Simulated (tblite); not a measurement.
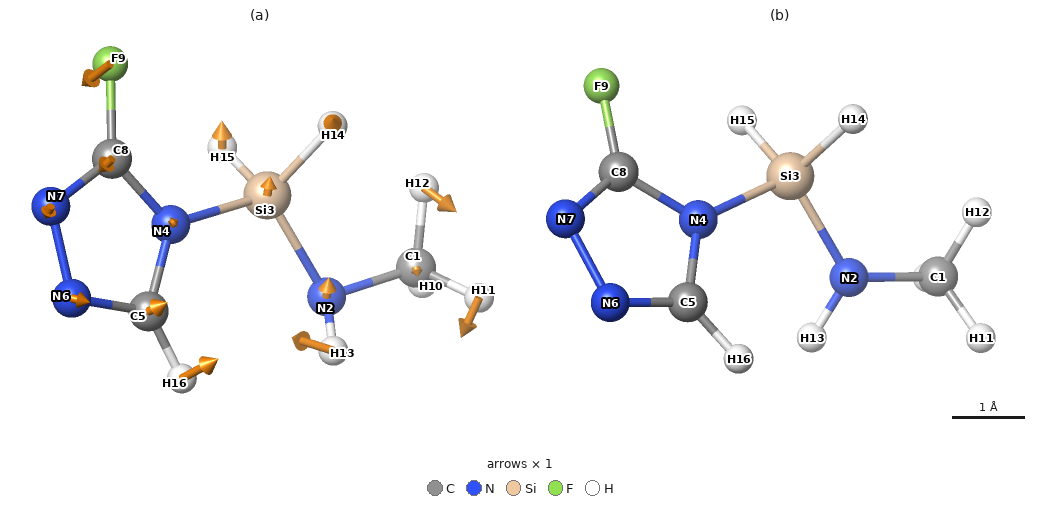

The structure of C3H7FN4Si before (left) and after (right) a relaxation, at one scale. The orange arrows give the displacements, at their true length.

Style: ball-and-stick. Shown at a tilt.

Theory: GFN2-xTB geometry optimisation, gas phase (tblite). 

Q: Describe what moved and what it gained.

A: The largest move after the best rigid fit is that of H13, 0.94 Å. By element the largest moves are H 0.94 Å, F 0.70 Å, C 0.36 Å, N 0.32 Å, Si 0.28 Å. Near-neighbour distances that change, for instance: C5–N6 1.367 → 1.293 Å, N7–C8 1.340 → 1.289 Å, Si3–N4 1.809 → 1.763 Å, C1–H12 1.129 → 1.086 Å. Among the angles between lasting bonds that change: C1–N2–Si3 108.4° → 122.9°, N2–Si3–H15 108.5° → 119.1°, C5–N4–C8 110.2° → 100.9°. Among other motions, torsion angles change about Si3–N4 by about 20°. After 137 geometry steps the energy has fallen by 0.889 eV. The run took 1 s on 1 thread of AMD EPYC 7R43 64-Core Processor, on a shared host.
